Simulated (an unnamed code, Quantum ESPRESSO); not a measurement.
# Evanescent states of BeSe, zinc blende type, lattice constant set to 4.973 Å, part 3 of 3

Aim: how fast states decay in the gap of BeSe, zinc blende type, lattice constant set to 4.973 Å.

Quantum ESPRESSO 7.5; plane-wave DFT, PBE, GBRV ultrasoft pseudopotentials; cross-check by the unnamed code with PAW datasets.

So far. Step 2 (Self-consistent run): The run needed 8 iterations to bring the estimated error under 1e-09 Ry.

The structure was built from a prototype and need not be the compound's stable phase.

### 4. Complex band structure, with ewind = 6.0 and epsproj = 1e-07

Level of this step: complex band structure by pwcond; plane-wave DFT, PBE, GBRV ultrasoft pseudopotentials (Quantum ESPRESSO).

A sensitivity test on the input.

cbs.w.in reads:

```
&inputcond
  outdir = './out'
  prefixl = 'scf'
  band_file = 'cbs.w'
  ikind = 0
  ewind = 6.0
  epsproj = 1e-07
  nz1 = 7
  energy0 = 4.48
  denergy = -0.16
/
4
  0.00000000 0.00000000 1.00000000
  0.50000000 0.00000000 1.00000000
  0.50000000 0.50000000 1.00000000
  0.25000000 0.00000000 1.00000000
41
```

On the command line:

```bash
$ OMP_NUM_THREADS=1 mpirun -n 2 pwcond.x -in cbs.w.in > cbs.w.out
```

Numbers of over 12 decimals in the logs are rounded to 6 here.

Log:

```text
[banner, memory and clock lines left out]
Program PWCOND v.7.5 starts
[citation notice left out]

[...]
./out/scf.save/

     IMPORTANT: XC functional enforced from input :
     Exchange-correlation= PBE
                           (   1   4   3   4   0   0   0)
     Any further DFT definition will be discarded
     Please, verify this is what you really want

     Reading collected, re-writing distributed wavefunctions

===== INPUT FILE containing the left lead =====

     GEOMETRY:

     lattice parameter (alat)  =       6.6451  a.u.
     the volume                =     414.9750 (a.u.)^3
     the cross section         =      44.1575 (a.u.)^2
     l of the unit cell        =       1.4142 (alat)
     number of atoms/cell      =            4
     number of atomic types    =            2

     crystal axes: (cart. coord. in units of alat)
               a(1) = (  1.0000  0.0000  0.0000 )
               a(2) = (  0.0000  1.0000  0.0000 )
               a(3) = (  0.0000  0.0000  1.4142 )

   Cartesian axes

     site n.     atom                  positions (alat units)
          1        Be     tau(  1)=(  0.0000  0.0000  1.4142  )
          2        Se     tau(  2)=(  0.5000  0.0000  0.3536  )
          3        Be     tau(  3)=(  0.5000  0.5000  0.7071  )
          4        Se     tau(  4)=(  0.0000  0.5000  1.0607  )

     nr1s                      =           27
     nr2s                      =           27
     nr3s                      =           40
     nr1sx                     =           27
     nr2sx                     =           27
     nr3sx                     =           40
     nr1                       =           30
     nr2                       =           30
     nr3                       =           45
     nr1x                      =           30
     nr2x                      =           30
     nr3x                      =           45

 _______________________________
  Radii of nonlocal spheres:

     type       ibeta     ang. mom.          radius (alat units)
       Be         1         0                    0.2433
       Be         2         0                    0.2433
       Be         3         0                    0.2433
       Be         4         1                    0.2433
       Be         5         1                    0.2433
       Be         6         2                    0.2433
       Se         1         0                    0.2721
       Se         2         0                    0.2721
       Se         3         1                    0.2721
       Se         4         1                    0.2721
       Se         5         2                    0.2721
       Se         6         2                    0.2721
----- General information -----

----- Complex band structure calculation -----

     nrx                       =           27
     nry                       =           27
     nz1                       =            7

     energy0               =         4.5E+00
     denergy               =        -1.6E-01
     nenergy               =         41
     ecut2d                =         4.0E+01
     ewind                 =         6.0E+00
     epsproj               =         1.0E-07

     number of k_|| points=    4
                       cryst. coord.
        k(    1) = (   0.0000000   0.0000000), wk =   0.2500000
        k(    2) = (   0.5000000   0.0000000), wk =   0.2500000
        k(    3) = (   0.5000000   0.5000000), wk =   0.2500000
        k(    4) = (   0.2500000   0.0000000), wk =   0.2500000
----- Information about left lead -----

     nocros                   =           14
     noins                    =           50
     norb                     =           78
     norbf                    =           78
     nrz                      =           40

      iorb      type   ibeta   ang. mom.   m       position (alat)
        1        1       1        0        1   taunew(   1)=(  0.0000  0.0000  0.0000)
        2        1       2        0        1   taunew(   2)=(  0.0000  0.0000  0.0000)
[...]
78        1       6        2        5   taunew(  78)=(  0.0000  0.0000  1.4142)
    k slab    z(k)  z(k+1)     crossing(iorb=1,norb)
    1   0.0000 0.0354 0.0354   111111111111110000000000000000000000000000000000000000000000000000000000000000
    2   0.0354 0.0707 0.0354   111111111111110000000000000000000000000000000000000000000000000000000000000000
[...]
40   1.3789 1.4142 0.0354   000000000000000000000000000000000000000000000000000000000000000011111111111111
 ngper, shell number =          137          22
 ngper, n2d =          137         137
---  E-Ef =    4.4800000  k =    0.0000000   0.0000000
---  ie =          1  ik =          1
 Nchannels of the left tip =            2
 Right moving states:
   k1(2pi/a)   k2(2pi/a)   E-Ef (eV)
   0.2345397   0.0000000   4.4800000
  -0.2469785  -0.0000000   4.4800000
 Left moving states:
   k1(2pi/a)   k2(2pi/a)   E-Ef (eV)
  -0.2345398   0.0000000   4.4800000
   0.2469785   0.0000000   4.4800000

---  E-Ef =    4.3200000  k =    0.0000000   0.0000000
---  ie =          2  ik =          1
 Nchannels of the left tip =            2
 Right moving states:
   k1(2pi/a)   k2(2pi/a)   E-Ef (eV)
   0.1753375   0.0000000   4.3200000
  -0.3033072  -0.0000000   4.3200000
 Left moving states:
   k1(2pi/a)   k2(2pi/a)   E-Ef (eV)
  -0.1753376   0.0000000   4.3200000
   0.3033072   0.0000000   4.3200000
[... further energies and points left out ...]
---  E-Ef =   -1.7600000  k =    0.2500000   0.0000000
---  ie =         40  ik =          4
 Nchannels of the left tip =            2
 Right moving states:
   k1(2pi/a)   k2(2pi/a)   E-Ef (eV)
   0.4521888  -0.0000000  -1.7600000
   0.4730700   0.0000000  -1.7600000
 Left moving states:
   k1(2pi/a)   k2(2pi/a)   E-Ef (eV)
  -0.4521888  -0.0000000  -1.7600000
  -0.4730699   0.0000000  -1.7600000

---  E-Ef =   -1.9200000  k =    0.2500000   0.0000000
---  ie =         41  ik =          4
 Nchannels of the left tip =            2
 Right moving states:
   k1(2pi/a)   k2(2pi/a)   E-Ef (eV)
   0.4004502  -0.0000000  -1.9200000
   0.4496975   0.0000000  -1.9200000
 Left moving states:
   k1(2pi/a)   k2(2pi/a)   E-Ef (eV)
  -0.4004502  -0.0000000  -1.9200000
  -0.4496974   0.0000000  -1.9200000

[...]
```

Beside the run it was changed from:

```
                                       quantity  this run  unchanged run  difference
peak of the smallest κ at the zone centre (Å⁻¹)     0.275          0.275           0
```

The physical values in this table stay within 0.05 %.

### 5. The same in the unnamed code

As a check, the same structure is run in the unnamed code.

Level of this step: plane-wave DFT, PBE, unnamed-code PAW (unnamed code).

input.yaml reads:

```yaml
crystal:
  lattice:
    - [3.5164420228, 0.0, 0.0]
    - [0.0, 3.5164420228, 0.0]
    - [0.0, 0.0, 4.973]
  atoms:
    - { symbol: Be, position: [0.0, 0.0, 0.0] }
    - { symbol: Se, position: [0.5, 0.0, 0.25] }
    - { symbol: Be, position: [0.5, 0.5, 0.5] }
    - { symbol: Se, position: [0.0, 0.5, 0.75] }
kpoints:
  mp_grid: { grid: [8, 8, 6] }
hamiltonian:
  xc: pbe
scf:
  occupations: { method: fixed }
  convergence: { dr2_threshold: 1.0e-09 }
output:
  transmission:
    leads: [[0, 0]]
    kpoints: [[0, 0], [0.5, 0], [0.5, 0.5], [0.25, 0]]
    e_range: [-1.92, 4.48]
    de: 0.16
```

On the command line:

```bash
$ dft run input.yaml --threads 2 --pin off --max-ram 4096MiB --backend cpu --events-out ev --progress --plain --runs-dir out
```

Log:

```text
Engine: dft, aarch64-unknown-linux-gnu
Pseudopotentials: kind: paw
Pseudopotential: Be, paw, valence charge 2, recommended cutoff 420 eV (normal), Be.paw
Pseudopotential: Se, paw, valence charge 16, recommended cutoff 420 eV (normal), Se.paw
Functional definition: PBE
  parameter kappa = 0.804
  parameter beta = 0.066725
  exchange = pbe_x(kappa = kappa, mu = beta*pi^2/3)
  correlation = pbe_c(beta = beta)
Crystal: 4 atoms, lattice volume = 61.493 Å³
Basis set: ecut = 420 eV, 1229 PW (Γ)
Bands: 22, of which v1, the nominal top of the filled ones, is band 18 counted from 1 (17 counted from 0)
Symmetry: 16 space group operations
Space group: F-43m (ITA 216), of the structure as read, at distance tolerance 3.9e-5 Å
k-points: 60 of 384 (time reversal used)
Non-local potential: Be, projectors of the file, l = 0: 2, l = 1: 2, l = 2: 1
Non-local potential: Se, projectors of the file, l = 0: 2, l = 1: 2, l = 2: 3, l = 3: 1
PAW form: soft (Blöchl's): semilocal exchange-correlation on the pseudo side does not see the compensation charge
PAW one-centre angular grid: Be, 110 points (default); XC on 64 Gauss nodes
PAW one-centre angular grid: Se, 590 points (default); XC on 64 Gauss nodes
Initial density: superposition of atomic densities (neutral atoms: chi_scale 0, normalization atom), corrected by the library's trained network
Initial wavefunctions: pseudopotential atomic-orbital guess
Functional: x = pbe(κ = 0.804, μ = 0.219515), c = pbe(β = 0.066725)
SCF iter   1: F=—  HF=-11126.617631 eV  |F-HF|=—  |Δ(HF+E_count)|=         —  Δρ=7.34e-4  dr2=3.76e-4  ethr=1.77e-3  ⟨swp⟩=5.1  Hψ=5496  notcnv=0  defer=94
preconditioner: auto → none  [insulator: Δε(μ)=2.391 eV  Ē_g=11.120 eV  n_scr=14 (ndim 8)  ℏωp=18.9 eV  f_vac=0.005  ε∞_Penn≈3.9]
SCF iter   2: F=—  HF=-11126.617638 eV  |F-HF|=—  |Δ(HF+E_count)|=   6.84e-6  Δρ=3.33e-4  dr2=5.78e-5  ethr=1.04e-6  ⟨swp⟩=2.4  Hψ=2593  notcnv=0  defer=119
SCF iter   3: F=—  HF=-11126.617695 eV  |F-HF|=—  |Δ(HF+E_count)|=   5.66e-5  Δρ=1.25e-4  dr2=9.38e-6  ethr=1.60e-7  ⟨swp⟩=2.4  Hψ=2379  notcnv=0  defer=114
SCF iter   4: F=—  HF=-11126.617696 eV  |F-HF|=—  |Δ(HF+E_count)|=   1.49e-6  Δρ=4.32e-5  dr2=6.59e-7  ethr=2.61e-8  ⟨swp⟩=2.0  Hψ=2397  notcnv=0  defer=9
SCF iter   5: F=—  HF=-11126.617698 eV  |F-HF|=—  |Δ(HF+E_count)|=   1.55e-6  Δρ=6.41e-6  dr2=1.31e-8  ethr=1.83e-9  ⟨swp⟩=3.0  Hψ=2400  notcnv=0  defer=3
SCF iter   6: F=—  HF=-11126.617698 eV  |F-HF|=—  |Δ(HF+E_count)|=   3.38e-8  Δρ=1.38e-6  dr2=1.38e-9  ethr=3.63e-11  ⟨swp⟩=2.0  Hψ=1800  notcnv=0  defer=3
SCF iter   7: F=-11126.617698 eV  HF=-11126.617698 eV  |F-HF|=7.28e-12  |Δ(HF+E_count)|=  1.82e-11  Δρ=9.91e-8  dr2=3.08e-12  ethr=2.78e-12  ⟨swp⟩=4.1  Hψ=4155  notcnv=0
SCF 1 converged in 7 iterations: F = -11126.617698 eV  dr2 = 3.08e-12
  greatest PAW one-centre occupation: 1.000 electrons in one spin orbital (limit 2), on the Se atom at site 3 (counted from 0), in its partial waves of l = 2
transmission: 7 of 28 steps passed
transmission: 14 of 28 steps passed
transmission: 21 of 28 steps passed
transmission: 28 of 28 steps passed
SCF converged after 7 iterations
Free energy (F): -11126.617698 eV
Harris-Foulkes:  -11126.617698 eV  (|F-HF|=7.28e-12)
Internal energy: -11126.617698 eV  (E = F + TS)
E sigma→0 (E₀):  -11126.617698 eV
Fermi energy:    8.374891 eV
--- Per-component energies (eV) ---
  E_band       = -726.156164
  E_kinetic    = 285.076191
  E_local      = -4848.986778  (includes V_loc(G=0)·N_el)
  E_nonlocal   = -1183.928963
  E_hartree    = 2412.640939
  E_xc         = -250.928758
  E_vxc        = -241.995980  (∫ρ·V_xc dr)
  E_paw        = -3940.178009  (= ΣΔE_a)
  E_vpaw       = 438.398688  (= ΣTr[D̂ρ^β])
  E_aug_tail   = -0.001243  (compensation charges beyond the density's cutoff)
  E_ewald      = -3600.311077
  E_smearing   = -0.000000  (= −TS)
  E_closure    = 0.000000  (closes the sum)
  Σ components = -11126.617698   (vs F -11126.617698, Δ=0.00e0)
--- Band table (eV; the first three rows and the last of 60) ---
  k-point 0: bands = [... 14 lower, 5.3373, 8.3749, 8.3749, 8.3749, 10.7672, 12.5109, 13.3662, 13.3663]
  k-point 1: bands = [... 14 lower, 5.4691, 7.7887, 8.0117, 8.0117, 10.9628, 12.6830, 13.0598, 13.9017]
  k-point 2: bands = [... 14 lower, 5.8565, 6.5576, 7.2472, 7.2472, 11.4619, 12.6102, 13.2608, 15.1388]
  k-point 59: bands = [... 14 lower, 4.0056, 4.0056, 4.5701, 4.5701, 14.6252, 14.6252, 15.7582, 15.7582]
--- Transmission ---
  basis      : 109 plane waves across, 7 finite elements along
  points     : 4, as listed
  energies   : 41 from -1.920000 to 4.480000 eV about the Fermi level, 0.160000 eV apart; the leads are filled to 1.196158 eV, and channels, transmission and decay are at 1.120000 eV
  crystal 0  : Se2Be2, at the sites [0, 0], period 4.9730 Å: whole cells are its period
    offset         : up to 0.0000 Å between an atom of the period and one for which it stands
    channels       : 0.000000e0 a spin
    conductance    : none, the energies end too early or step too widely for 300 K: set another output.transmission.e_range or a lower de, or, where they end at an eighth of basis.ecutwfc, a higher one
    slowest decay  : 0.2366 /Å at (0.0000, 0.0000)
```

The job ended after 14 s (2 threads; peak memory 0.39 GiB).

This step gave:

| Quantity | Value |
| --- | --- |
| free energy | -11126.6177 eV |
| gap by band count | 2.392 eV |
| symmetry operations | 16 |
| slowest decay at the grid energy nearest mid-gap | 0.2366 Å⁻¹ |
| peak of the smallest κ at the zone centre | 0.2750 Å⁻¹ |
| peak of the smallest κ at (1/4, 0) | 0.3299 Å⁻¹ |
| valence top, on the run's zero | 8.375 eV |

K across = (0, 0) in the cell's reciprocal vectors; values within 0.0025 1/Å of each other count once, columns are sorted by size at each energy, a dash where no further value was kept. The Im kz of the slowest decaying states by energy, zero at the highest filled level of the SCF mesh:

```
energy (eV)  decay 1 (Å⁻¹)  decay 2 (Å⁻¹)  decay 3 (Å⁻¹)
     -1.440          0.816              -              -
     -0.960          0.765              -              -
     -0.480          0.712           1.46              -
      0.000        0.00192          0.654           1.36
      0.480          0.168          0.211          0.590
      0.960          0.224          0.276          0.518
      1.440          0.256           0.31          0.430
      1.920          0.275          0.310          0.327
      2.560          0.284          0.328          0.759
      3.040          0.280          0.315          0.608
      3.520          0.268          0.291          0.433
      4.000          0.193          0.247          0.251
```

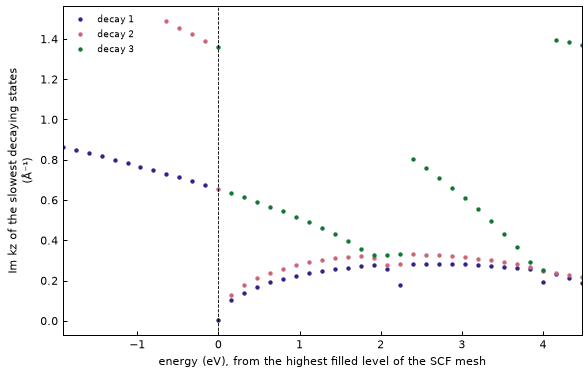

Im kz of the slowest decaying states, plotted against energy.

K across = (0, 0) in the cell's reciprocal vectors. Table of Re kz of states that move upwards by energy, zero at the highest filled level of the SCF mesh:

```
energy (eV)  channel 1 (Å⁻¹)  channel 2 (Å⁻¹)  channel 3 (Å⁻¹)
     -1.440           -0.503           -0.503           -0.361
     -0.960           -0.378           -0.378           -0.280
     -0.480           -0.247           -0.247           -0.188
      0.000                -                -                -
      0.480                -                -                -
      0.960                -                -                -
      1.440                -                -                -
      1.920                -                -                -
      2.560            0.195                -                -
      3.040            0.404                -                -
      3.520            0.574                -                -
      4.000           -0.514                -                -
```

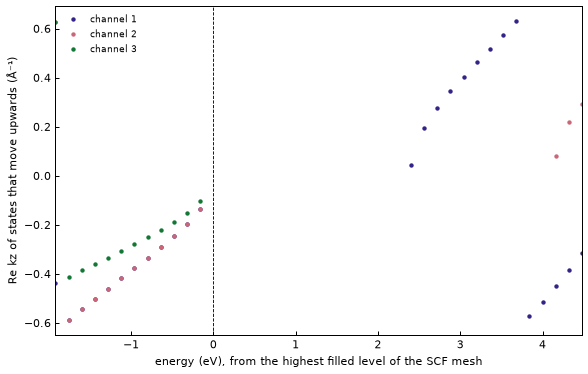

Re kz of states that move upwards against energy.

K across = (1/2, 0) in the cell's reciprocal vectors; values within 0.0025 1/Å of each other count once, columns are sorted by size at each energy, a dash where no further value was kept. The Im kz of the slowest decaying states by energy, zero at the highest filled level of the SCF mesh:

```
energy (eV)  decay 1 (Å⁻¹)  decay 2 (Å⁻¹)  decay 3 (Å⁻¹)
      -1.92          0.709           1.46              -
      -1.44          0.383           1.41              -
      -0.96          0.144          0.496           1.35
      -0.48          0.226          0.640           1.30
       0.00          0.273          0.693           1.24
       0.48          0.304          0.713           1.19
       0.96          0.324          0.717           1.13
       1.60          0.336          0.704           1.04
       2.08          0.335          0.684          0.972
       2.56          0.326          0.657          0.900
       3.04          0.308          0.624          0.821
       3.52          0.278          0.583          0.734
       4.00          0.230          0.533          0.633
       4.48          0.141          0.474          0.506
```

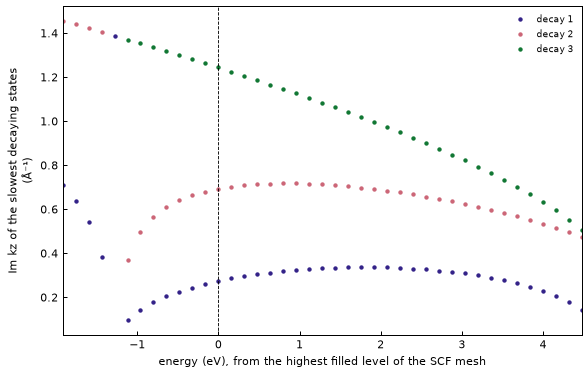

Im kz of the slowest decaying states, plotted against energy.

K across = (1/2, 1/2) in the cell's reciprocal vectors; values within 0.0025 1/Å of each other count once, columns are sorted by size at each energy, a dash where no further value was kept. Im kz of the slowest decaying states against energy, zero at the highest filled level of the SCF mesh:

```
energy (eV)  decay 1 (Å⁻¹)  decay 2 (Å⁻¹)
     -1.440          0.345          0.391
     -0.960          0.353          0.415
     -0.480          0.349          0.428
      0.000          0.336          0.432
      0.480          0.314          0.428
      0.960          0.282          0.418
      1.440          0.238          0.400
      1.920          0.172          0.375
      2.560          0.330              -
      3.040          0.282              -
      3.520          0.217              -
      4.000          0.104              -
```

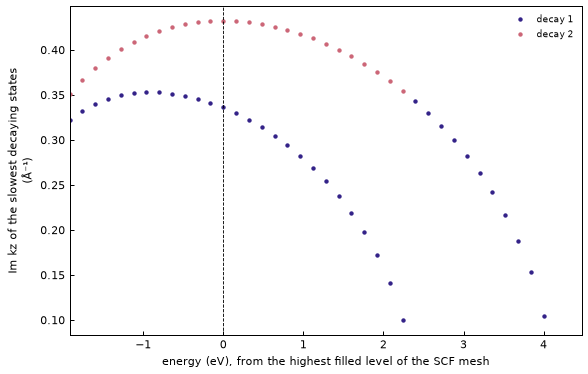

Im kz of the slowest decaying states, plotted against energy.

K across = (1/4, 0) in the cell's reciprocal vectors; values within 0.0025 1/Å of each other count once, columns are sorted by size at each energy, a dash where no further value was kept. Im kz of the slowest decaying states against energy, zero at the highest filled level of the SCF mesh:

```
energy (eV)  decay 1 (Å⁻¹)  decay 2 (Å⁻¹)  decay 3 (Å⁻¹)
      -1.92          0.108           1.15           1.46
      -1.60         0.0847           1.12           1.44
      -1.12           1.06           1.39              -
      -0.80           1.02           1.36              -
      -0.48          0.140          0.985           1.33
       0.00          0.226          0.924           1.28
       0.32          0.262          0.316          0.882
       0.64          0.287          0.375          0.839
       1.12          0.312          0.435          0.770
       1.44          0.323          0.463          0.721
       1.92          0.330          0.492          0.640
       2.24          0.329          0.504          0.580
       2.56          0.325          0.511          0.986
       3.04          0.310          0.387          0.514
       3.36          0.268          0.294          0.509
       3.68          0.272          0.498          0.837
       4.16          0.222          0.466          0.774
       4.48          0.169          0.430          0.735
```

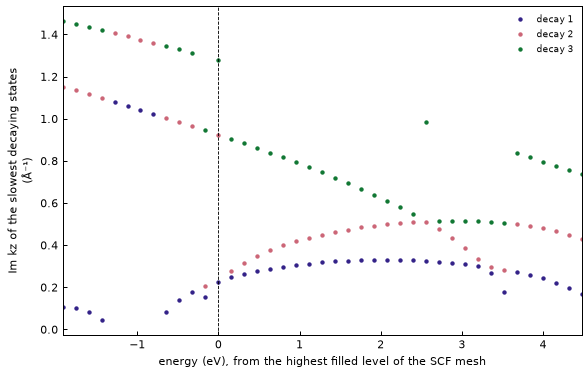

Im kz of the slowest decaying states against energy.

### 6. By hand

T falls as exp(−2κd). With κ = 0.242 1/Å, 10 Å of barrier pass exp(−2 × 0.242 × 10) = 0.0079 of that channel, interfaces aside.

### 7. Outcome

```json
{
  "gap on the SCF mesh": "2.38 eV",
  "smallest κ at mid-gap among the four k points, at the zone centre": "0.242 Å⁻¹",
  "peak of the smallest κ in the stop band at the zone centre": "0.275 Å⁻¹",
  "peak of the smallest κ in the stop band at (1/4, 0)": "0.330 Å⁻¹",
  "energy of the peak at the zone centre, over the highest filled level": "1.92 eV",
  "peak at the zone centre by the unnamed code": "0.275 Å⁻¹"
}
```

With a gap of 2.38 eV on the mesh, the smallest κ at mid-gap among the four k points, at the zone centre is 0.242 Å⁻¹ (PBE, GBRV ultrasoft). For a barrier with the Fermi level at mid-gap the slowest state found, at the zone centre, loses a factor of ten in probability every 4.8 Å or so. Stop bands away from the zone centre are mostly wider than the gap, so their peaks can lie above the conduction bottom. At the zone centre pwcond's peak is 0.275 and the unnamed code's 0.275 1/Å, 0 % apart. The cell is the a/√2 one, turned by 45°, with two primitive cells, so X along [001] folds onto kz = 0. A semilocal gap is too small, often by a third to a half and by more in narrow-gap crystals, so real barriers decay faster. Spin-orbit coupling is left out; depending on the atoms that carry the levels of interest, it can split and shift them by tens to hundreds of meV.

[Logs are printed without paths, hosts, clocks, repeated set-up lines and the standing remarks that a program may print on its own settings, such as how far it seeks lower states.]

[Hosts, paths, dates, database ids (printed as entryN), source tags and the programs' standing remarks are cut or masked in the printed files.]

[Maps of the electrostatic potential energy from the unnamed code leave out the sawtooth potential of an applied field or a dipole correction, so their vacuum need not be flat; planar profiles and work functions include it.]
